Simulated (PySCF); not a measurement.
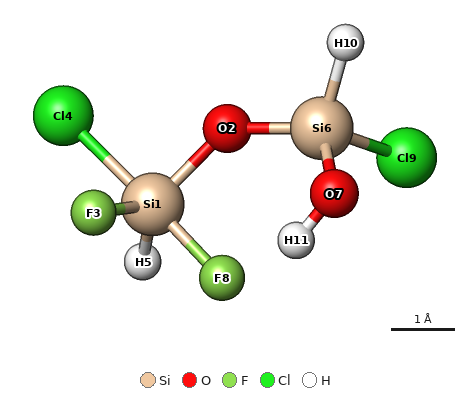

Fig. 1: The input geometry (ball-and-stick view, seen at a tilt; atoms are numbered from 1 in the order of the input). Bond lengths as drawn: Cl–Si 2.09 to 2.21 Å, F–Si 1.64 to 1.75 Å, H–O 0.98 Å, H–Si 1.48 to 1.49 Å and O–Si 1.63 to 1.70 Å.

**NMR shielding calculation, with input and output: Si$_{2}$H$_{3}$Cl$_{2}$O$_{2}$F$_{2}$ (charge −1)**

The run: NMR shielding calculation of Si$_{2}$H$_{3}$Cl$_{2}$O$_{2}$F$_{2}$, charge −1. Method and program: GIAO PBE0/aug-pcSseg-1 NMR shielding, non-relativistic, gas phase (PySCF 2.14.0).

The geometry comes from this level: PBE0-D3(BJ)/def2-SVP. Figures and captions count atoms from 1; the log counts them from 0 in places.

### Log
```
coarse grid: 12704 points
cycle   1  E = -1850.4922690913  dE =  7.079e-01  |g| = 1.208e+00  |ddm| = 5.049e+00
cycle   2  E = -1850.1891019459  dE =  3.032e-01  |g| = 1.812e+00  |ddm| = 3.180e+00
cycle   3  E = -1850.7429053915  dE = -5.538e-01  |g| = 1.325e-01  |ddm| = 2.020e+00
cycle   4  E = -1850.7462116596  dE = -3.306e-03  |g| = 5.913e-02  |ddm| = 2.585e-01
cycle   5  E = -1850.7467586132  dE = -5.470e-04  |g| = 1.895e-02  |ddm| = 7.036e-02
cycle   6  E = -1850.7468176062  dE = -5.899e-05  |g| = 4.310e-03  |ddm| = 2.532e-02
cycle   7  E = -1850.7468203380  dE = -2.732e-06  |g| = 1.374e-03  |ddm| = 6.689e-03
final grid: 109088 points
cycle   8  E = -1850.8193843218  dE = -3.706e-05  |g| = 9.468e-03  |ddm| = 5.713e-02
cycle   9  E = -1850.8193656333  dE =  1.869e-05  |g| = 1.376e-02  |ddm| = 2.255e-02
cycle  10  E = -1850.8193976673  dE = -3.203e-05  |g| = 1.046e-03  |ddm| = 1.499e-02
cycle  11  E = -1850.8193978122  dE = -1.449e-07  |g| = 4.116e-04  |ddm| = 1.620e-03
cycle  12  E = -1850.8193978384  dE = -2.620e-08  |g| = 8.439e-05  |ddm| = 4.363e-04
cycle  13  E = -1850.8193978394  dE = -9.918e-10  |g| = 3.025e-05  |ddm| = 1.290e-04
```

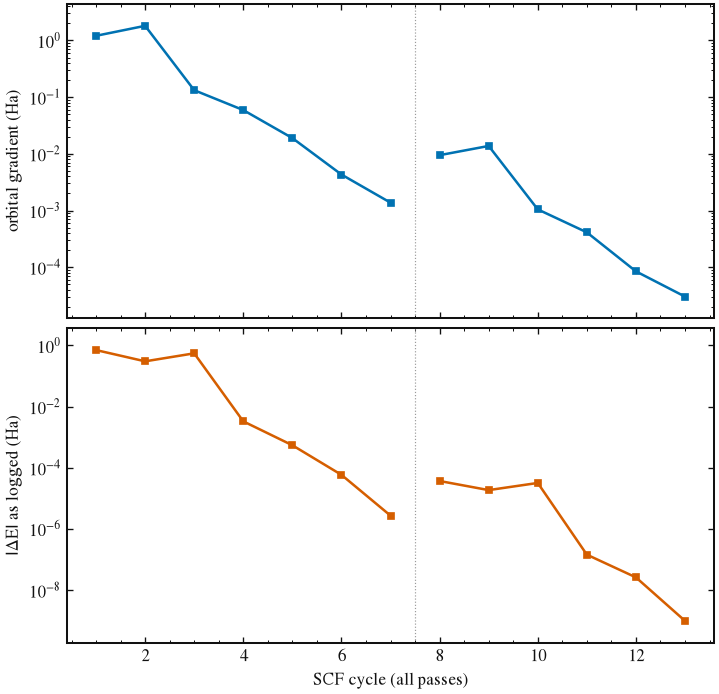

Fig. 2: Convergence of the self-consistent field: orbital gradient and size of the energy change against the SCF cycle. The dotted line marks the change from a coarse to the final integration grid. The first 7 cycles use a coarse grid, the final grid takes over at cycle 8, and the field converges after 13 cycles in all.

```
converged SCF energy = -1850.8193978394

GIAO shielding tensors (ppm)
atom      isotropic    diamagn.    paramagn.     s11        s22        s33       span
  0 Si     449.281     864.609    -415.328    358.698    464.639    524.506    165.807
  1 O      182.683     419.904    -237.222    143.869    173.786    230.393     86.524
  2 F      290.306     485.489    -195.184    236.735    278.546    355.636    118.901
  3 Cl     813.209    1148.947    -335.739    690.706    714.965   1033.955    343.248
  4 H       25.231      22.924       2.307     19.009     27.139     29.545     10.536
  5 Si     388.288     871.547    -483.259    365.132    373.794    425.938     60.805
  6 O      236.132     403.865    -167.733    203.152    235.436    269.808     66.656
  7 F      245.845     503.824    -257.979    176.611    244.113    316.811    140.200
  8 Cl     850.095    1148.411    -298.316    740.429    773.204   1036.653    296.224
  9 H       26.150      23.436       2.714     22.116     23.981     32.353     10.237
 10 H       24.829      30.898      -6.070     13.265     21.031     40.191     26.925
```

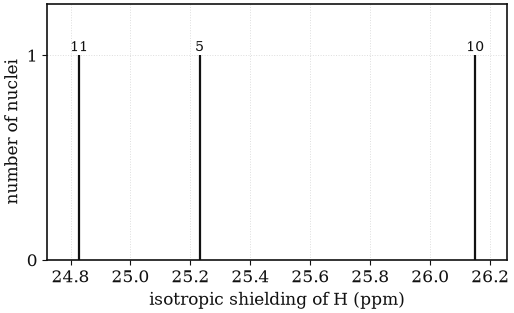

Fig. 3: Isotropic shieldings of the hydrogen nuclei in this fixed geometry, labelled by atom number; shielding grows to the right, so chemical shift grows to the left. The least shielded is H11 (24.8 ppm), the most shielded H10 (26.2 ppm).

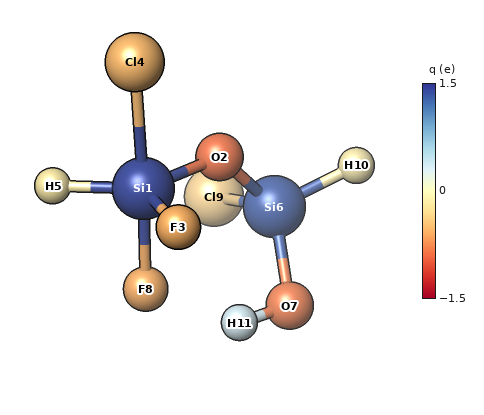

Fig. 4: IAO charges, as the colour of each atom (ball-and-stick view, seen at a tilt; atoms are numbered from 1 in the order of the input). By element: Si +1.32 to +1.42, O −0.87 to −0.82, F −0.59 to −0.56, Cl −0.51 to −0.39 and H −0.19 to +0.37 e.

This output came from the following input.

### The input
```
{"job": {"kind": "nmr", "xc": "PBE0", "basis": "aug-pcSseg-1"}, "charge": -1, "multiplicity": 1}
Si    -0.589993    -0.639631    -1.189964
O     -0.807789     0.213160     0.264080
F     -0.450432    -2.263488    -0.998921
Cl    -2.775762    -0.804991    -1.477898
H     -0.469493     0.002973    -2.524807
Si     0.244425     0.797276     1.362385
O      1.633974    -0.074423     1.470388
F      1.150513    -0.495412    -1.032212
Cl     0.694413     2.782551     0.868431
H     -0.386277     0.868626     2.701473
H      1.783714    -0.422142     0.563057
```

The first line tells a small driver script what to run in PySCF; the rest is the geometry in Å.

Launch command:
```bash
OMP_NUM_THREADS=1 python <driver script> task.json out
```

### Summary

- outcome: converged
- total energy: −1850.819398 hartree
- HOMO: −3.98 eV
- LUMO: 2.74 eV
- isotropic shielding, Si: 388.3 to 449.3 ppm
- isotropic shielding, O: 182.7 to 236.1 ppm
- isotropic shielding, F: 245.8 to 290.3 ppm
- isotropic shielding, Cl: 813.2 to 850.1 ppm
- isotropic shielding, H: 24.8 to 26.2 ppm
- hardware: 1 CPU thread, shared host
- wall time: 49 s
- peak memory: 1.2 GiB

Hardware used: one thread of Arm Neoverse V1. The machine was shared with other jobs.
